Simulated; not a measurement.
**In: properties of a relaxed candidate**

The task, for In: compute bands, density of states and charges, tighten the relaxation and test it by its phonons.

Program: an electronic-structure code. Level of theory: DFT PBE, scalar-relativistic, plane waves, PAW. These are calculated values, not measurements.

1 further run of the same task is left out (set aside as unsound or not needed).

## (1) The system as given

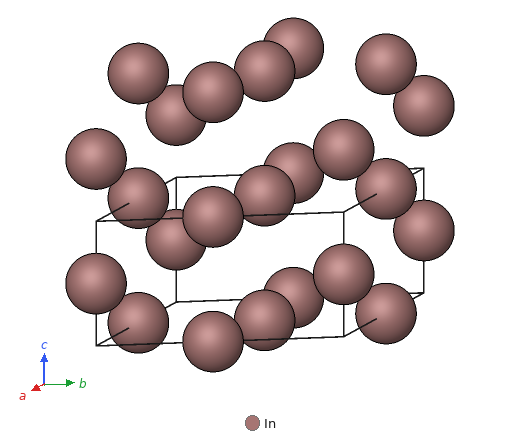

Start, viewed slightly off an axis; indium brown. 1×1×2 cells are drawn. Atoms on the faces are drawn again on the opposite ones.

As a file:

```cif
data_structure
_symmetry_space_group_name_H-M 'P-62m'
_symmetry_Int_Tables_number 189
_cell_length_a 6.3656
_cell_length_b 6.3656
_cell_length_c 3.1937
_cell_angle_alpha 90.000
_cell_angle_beta 90.000
_cell_angle_gamma 120.000
_cell_volume 112.07
loop_
_atom_site_label
_atom_site_type_symbol
_atom_site_symmetry_multiplicity
_atom_site_Wyckoff_symbol
_atom_site_fract_x
_atom_site_fract_y
_atom_site_fract_z
_atom_site_occupancy
In1 In 3 f 0.47248 0.00000 0.00000 1
In2 In 1 b 0.00000 0.00000 0.50000 1
```

The cell was relaxed beforehand at this level, from a generated guess; it needn't be the stable form of this composition. At a tolerance of 0.05 Å it has space group P-62m (No. 189); it has 28.02 Å³/atom, an uncorrected energy of +0.03 eV/atom over the standard state.

## (2) Electronic structure at the relaxed geometry

Contents of input.yaml:

```yaml
crystal:
  lattice:
    - [6.3655736938, -2.89e-08, 0.0]
    - [-3.1827868219, 5.512748543, 0.0]
    - [0.0, 0.0, 3.1937164321]
  atoms:
    - { symbol: In, position: [0.4724759836, 0.0, 0.0] }
    - { symbol: In, position: [0.0, 0.4724759836, 0.0] }
    - { symbol: In, position: [0.5275240164, 0.5275240164, 0.0] }
    - { symbol: In, position: [0.0, 0.0, 0.5] }
basis:
  ecutwfc: 420
kpoints:
  mp_grid: { grid: [12, 12, 14] }
  band_path:
    path:
      - [[0.0, 0.0, 0.0], [0.5, 0.0, 0.0], [0.33333333, 0.33333333, 0.0], [0.0, 0.0, 0.0], [0.0, 0.0, 0.5], [0.5, 0.0, 0.5], [0.33333333, 0.33333333, 0.5], [0.0, 0.0, 0.5]]
      - [[0.5, 0.0, 0.5], [0.5, 0.0, 0.0]]
      - [[0.33333333, 0.33333333, 0.5], [0.33333333, 0.33333333, 0.0]]
    npoints: 14
hamiltonian:
  xc: pbe
scf:
  occupations: { method: gaussian, width: 0.1 }
  n_extra_bands: 10
output:
  forces: true
  stress: true
  eigenvalues: true
  populations: true
  dos: { projected: true, de: 0.02, nscf_kmesh: { grid: [15, 15, 17] } }
  bader: true
  write_density: true
  write_potential: true
  elf: true
  volumetric_format: npy
```

Run with:

```sh
dft run input.yaml --threads 1 --pin off --max-ram 3072MiB --backend cpu --events-out ev --progress --plain --runs-dir out
```

The program printed:

```text
Warning: RAYON_NUM_THREADS=1 ignored (pool sized by the plan → 1); use --threads N
scf.n_extra_bands = 10 over 26 filled bands (N_el = 52.0): the run solves 36 bands
Engine: dft, x86_64-unknown-linux-gnu
Pseudopotentials: kind: paw
Pseudopotential: In, paw, valence charge 13, recommended cutoff 420 eV (normal), In.paw
Functional definition: PBE
  parameter kappa = 0.804
  parameter beta = 0.06672455060314922
  exchange = pbe_x(kappa = kappa, mu = beta*pi^2/3)
  correlation = pbe_c(beta = beta)
Crystal: 4 atoms, lattice volume = 112.073 Å³
Basis set: ecut = 420 eV, 2195 PW (Γ), exchange–correlation on 90×90×48 points (8 copies of the dense FFT grid, shifted against one another)
Bands: 36, of which v1, the nominal top of the filled ones, is band 26 counted from 1 (25 counted from 0)
Symmetry: 12 space group operations
Space group: P-62m (ITA 189), of the structure as read, at distance tolerance 4.8e-5 Å
k-points: 152 of 2016 (time reversal used)
Non-local potential: In, projectors of the file, l = 0: 2, l = 1: 2, l = 2: 2, l = 3: 2
PAW form: soft (Blöchl's): semilocal exchange-correlation on the pseudo side does not see the compensation charge
PAW one-centre angular grid: In, 590 points (default); XC on 64 Gauss nodes
Initial density: superposition of atomic densities (neutral atoms: chi_scale 0, normalization atom), corrected by the library's trained network
Initial wavefunctions: pseudopotential atomic-orbital guess
Functional: x = pbe(κ = 0.804, μ = 0.2195149727645171), c = pbe(β = 0.06672455060314922)
SCF iter   1: F=—  HF=-22391.286826 eV  |F-HF|=—  |Δ(HF+E_count)|=         —  Δρ=1.32e-3  dr2=3.78e-3  ethr=1.77e-3  ⟨swp⟩=6.4  Hψ=22961  notcnv=0  defer=150
preconditioner: auto → Kerker (q_TF=auto, 2.401 Å⁻¹)  [metal: Δε(μ)=0.004 eV  Ē_g=16.439 eV  σ=0.100 eV  W_gap=0.02  n_scr=32 (ndim 8)  ℏωp=25.3 eV  f_vac=0.000  D(μ)=1.84/eV (n_scr^D=6)]
SCF iter   2: F=—  HF=-22391.282682 eV  |F-HF|=—  |Δ(HF+E_count)|=   4.14e-3  Δρ=7.26e-4  dr2=1.67e-3  ethr=7.27e-6  ⟨swp⟩=2.0  Hψ=10121  notcnv=0  defer=207
SCF iter   3: F=—  HF=-22391.282437 eV  |F-HF|=—  |Δ(HF+E_count)|=   2.46e-4  Δρ=4.54e-4  dr2=3.89e-4  ethr=3.21e-6  ⟨swp⟩=2.8  Hψ=9054  notcnv=0  defer=207
SCF iter   4: F=—  HF=-22391.282362 eV  |F-HF|=—  |Δ(HF+E_count)|=   7.42e-5  Δρ=2.42e-4  dr2=5.03e-5  ethr=7.49e-7  ⟨swp⟩=2.0  Hψ=5507  notcnv=0  defer=207
SCF iter   5: F=—  HF=-22391.282344 eV  |F-HF|=—  |Δ(HF+E_count)|=   1.89e-5  Δρ=2.64e-5  dr2=1.14e-6  ethr=9.67e-8  ⟨swp⟩=2.0  Hψ=8941  notcnv=0  defer=207
SCF iter   6: F=—  HF=-22391.282344 eV  |F-HF|=—  |Δ(HF+E_count)|=   4.01e-7  Δρ=1.91e-5  dr2=3.43e-7  ethr=2.18e-9  ⟨swp⟩=2.4  Hψ=7105  notcnv=0  defer=207
SCF iter   7: F=-22391.282344 eV  HF=-22391.282344 eV  |F-HF|=3.02e-9  |Δ(HF+E_count)|=   1.01e-7  Δρ=2.74e-6  dr2=1.06e-8  ethr=1.92e-10  ⟨swp⟩=11.2  Hψ=38504  notcnv=0
SCF 1 converged in 7 iterations: F = -22391.282344 eV  dr2 = 1.06e-8
NSCF: frozen V_eff on 129 k-points
NSCF: frozen V_eff on 243 k-points
SCF converged after 7 iterations
Free energy (F): -22391.282344 eV
Harris-Foulkes:  -22391.282344 eV  (|F-HF|=3.02e-9)
Internal energy: -22391.273199 eV  (E = F + TS)
E sigma→0 (E₀):  -22391.277772 eV
Entropy (-TS):   -0.009145 eV (-2.286 meV/atom)
Fermi energy:    9.264253 eV
--- Per-component energies (eV) ---
  E_band       = -141.075184
  E_kinetic    = 963.626071
  E_local      = -4507.878705  (includes V_loc(G=0)·N_el)
  E_nonlocal   = 1464.033117
  E_hartree    = 1766.696238
  E_xc         = -863.007706
  E_vxc        = -398.580102  (∫ρ·V_xc dr)
  E_paw        = -16608.417776  (= ΣΔE_a)
  E_vpaw       = -1195.672770  (= ΣTr[D̂ρ^β])
  E_aug_tail   = 0.000103  (compensation charges beyond the density's cutoff)
  E_ewald      = -4606.324541
  E_smearing   = -0.009145  (= −TS)
  E_closure    = 0.000000  (closes the sum)
  Σ components = -22391.282344   (vs F -22391.282344, Δ=0.00e0)
--- Forces (eV/Å), atoms counted from 1 ---
  atom   1  In     0.00173441    -0.00000000     0.00000000
  atom   2  In    -0.00086721     0.00150205     0.00000000
  atom   3  In    -0.00086721    -0.00150205     0.00000000
  atom   4  In    -0.00000000     0.00000000     0.00000000
  max |Σ_I F_I| component: 6.98e-18 eV/Å
--- Stress (GPa, compression-positive) ---
        0.023147      -0.000000       0.000000
       -0.000000       0.023147       0.000000
        0.000000       0.000000      -0.039048
  P = ⅓ Tr σ = 0.0024 GPa (0.024 kbar)
--- Band table (eV; the first three rows and the last of 152) ---
  k-point 0: bands = ["-5.5855", "-5.4842", "-5.4842", "-5.4236", "-5.3532", "-5.3033", "-5.3033", "-5.2499", "-5.2499", "-5.2055", "-5.2055", "-5.1975", "-5.0622", "-5.0421", "-5.0421", "-5.0052", "-5.0052", "-4.9995", "-4.9995", "-4.9456", "0.1860", "5.0385", "5.0429", "5.0429", "6.2587", "6.3720", "6.3720", "15.0201", "15.0201", "15.0294", "15.1747", "17.9315", "17.9315", "18.3259", "18.5432", "19.2593"]
  k-point 1: bands = ["-5.5711", "-5.4752", "-5.4752", "-5.4106", "-5.3392", "-5.2894", "-5.2894", "-5.2476", "-5.2476", "-5.2125", "-5.2125", "-5.2088", "-5.0695", "-5.0511", "-5.0511", "-5.0094", "-5.0094", "-5.0054", "-5.0054", "-4.9450", "0.2655", "5.1044", "5.1150", "5.1150", "6.3386", "6.4630", "6.4630", "14.0213", "15.0724", "15.0724", "15.2627", "17.9168", "17.9168", "18.3916", "18.4203", "18.4203"]
  k-point 2: bands = ["-5.5347", "-5.4541", "-5.4541", "-5.3769", "-5.2934", "-5.2534", "-5.2534", "-5.2408", "-5.2408", "-5.2403", "-5.2258", "-5.2258", "-5.0897", "-5.0770", "-5.0770", "-5.0342", "-5.0342", "-5.0070", "-5.0070", "-4.9436", "0.5053", "5.3021", "5.3327", "5.3327", "6.5728", "6.7336", "6.7336", "12.2979", "15.1696", "15.1696", "15.5077", "16.6514", "16.6514", "16.7258", "17.9248", "17.9248"]
  k-point 151: bands = ["-5.3812", "-5.3812", "-5.3707", "-5.3707", "-5.3469", "-5.3316", "-5.2706", "-5.2706", "-5.2489", "-5.2489", "-5.1849", "-5.1153", "-5.0790", "-5.0790", "-5.0679", "-5.0679", "-4.9899", "-4.9899", "-4.9400", "-4.9208", "5.1592", "5.1592", "5.9036", "6.0244", "7.1050", "7.1050", "9.9405", "10.4290", "11.2984", "11.2984", "13.0932", "13.0932", "14.9865", "15.7610", "15.7610", "16.3155"]
--- Löwdin populations: 4 sites ---
  site symbol       q [e]
     0     In     12.9908
     1     In     12.9908
     2     In     12.9908
     3     In     12.9625
  spilling = 0.001250 (of n_electrons = 52.000000)
--- Bader charges: 4 sites ---
  site symbol  charge [e]  shift [e]
     0     In     -0.0042     0.0000
     1     In     -0.0042     0.0000
     2     In     -0.0042     0.0000
     3     In      0.0126     0.0000
  estimated error of the sums over rays = 3.1e-4 e
```

Wall time 2.8 min (1 thread of Intel Xeon Platinum 8259CL at 2.50GHz (Skylake/Cascade Lake), shared host); peak memory 0.91 GiB.

By site:

| atom | Löwdin electrons | Bader charge (e) | Bader volume (Å³) |
| --- | --- | --- | --- |
| In1 | 12.99 | -0.00 | 28.0 |
| In2 | 12.99 | -0.00 | 28.0 |
| In3 | 12.99 | -0.00 | 28.0 |
| In4 | 12.96 | +0.01 | 28.0 |

bands.tsv at the labelled points (eV, zero at the Fermi level; the bands nearest the Fermi level):

```tsv
point	band 23	band 24	band 25	band 26	band 27	band 28	band 29	band 30
Γ	-4.22	-4.22	-3.01	-2.89	-2.89	5.76	5.76	5.76
M	-5.28	-4.85	-0.13	0.06	0.91	1.71	3.10	3.25
K	-7.28	-3.03	-1.04	-1.04	2.99	2.99	3.01	4.31
Γ	-4.22	-4.22	-3.01	-2.89	-2.89	5.76	5.76	5.76
A	-0.87	-0.87	-0.68	-0.28	-0.09	0.17	0.17	0.66
L	-3.43	-2.60	-1.74	-1.42	-0.66	-0.04	2.80	3.71
H	-3.36	-3.24	-2.16	-2.16	0.68	1.17	2.03	2.03
A	-0.87	-0.87	-0.68	-0.28	-0.09	0.17	0.17	0.66
L	-3.43	-2.60	-1.74	-1.42	-0.66	-0.04	2.80	3.71
M	-5.28	-4.85	-0.13	0.06	0.91	1.71	3.10	3.25
H	-3.36	-3.24	-2.16	-2.16	0.68	1.17	2.03	2.03
K	-7.28	-3.03	-1.04	-1.04	2.99	2.99	3.01	4.31
```

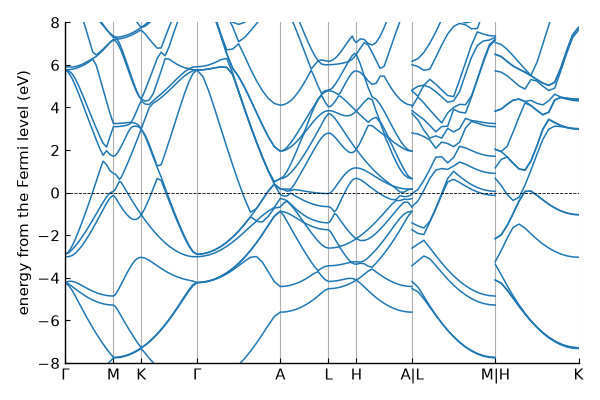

Bands along the path. Deeper bands lie below the window drawn.

Counts of states by energy window (eV from the Fermi level), total and by projection:

| from | to | total | In 5s | In 5p |
| --- | --- | --- | --- | --- |
| -8 | -7 | 0.86 | 0.44 | 0.42 |
| -7 | -6 | 1.12 | 0.54 | 0.57 |
| -6 | -5 | 1.40 | 0.73 | 0.66 |
| -5 | -4 | 1.49 | 0.84 | 0.63 |
| -4 | -3 | 1.56 | 0.98 | 0.56 |
| -3 | -2 | 1.33 | 0.55 | 0.77 |
| -2 | -1 | 1.71 | 0.42 | 1.27 |
| -1 | 0 | 2.04 | 0.46 | 1.55 |
| 0 | 1 | 2.04 | 0.45 | 1.54 |
| 1 | 2 | 2.01 | 0.44 | 1.50 |
| 2 | 3 | 2.27 | 0.43 | 1.73 |
| 3 | 4 | 2.47 | 0.34 | 1.94 |
| 4 | 5 | 2.58 | 0.26 | 2.02 |

The solved bands begin to run out at 5.5 eV, so nothing above is shown.

Below -8 eV lie 40 or so more states.

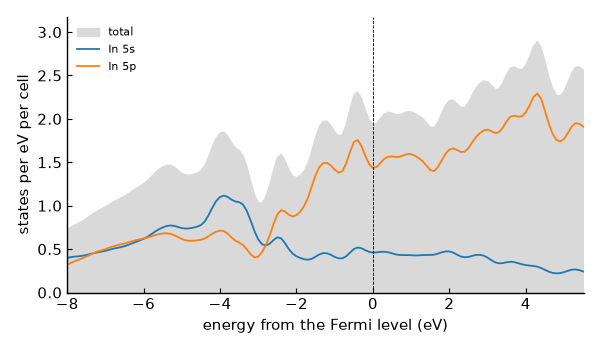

Total and projected density of states, smoothed over about 0.40 eV.

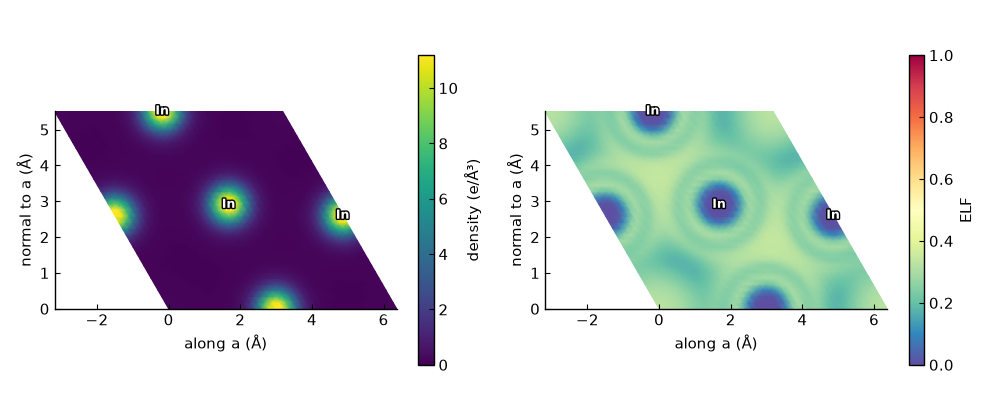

Density (left) and ELF (right) in a lattice plane of the grid's cell (edges 6.37 and 6.37 Å, at 0.000 of the third edge), which holds In. Only atoms in the plane are labelled; the density scale stops at 11.19 e/Å³. Both are smooth fields of the valence electrons: close to the nuclei they are not physical.

[end of part 1 of 3]
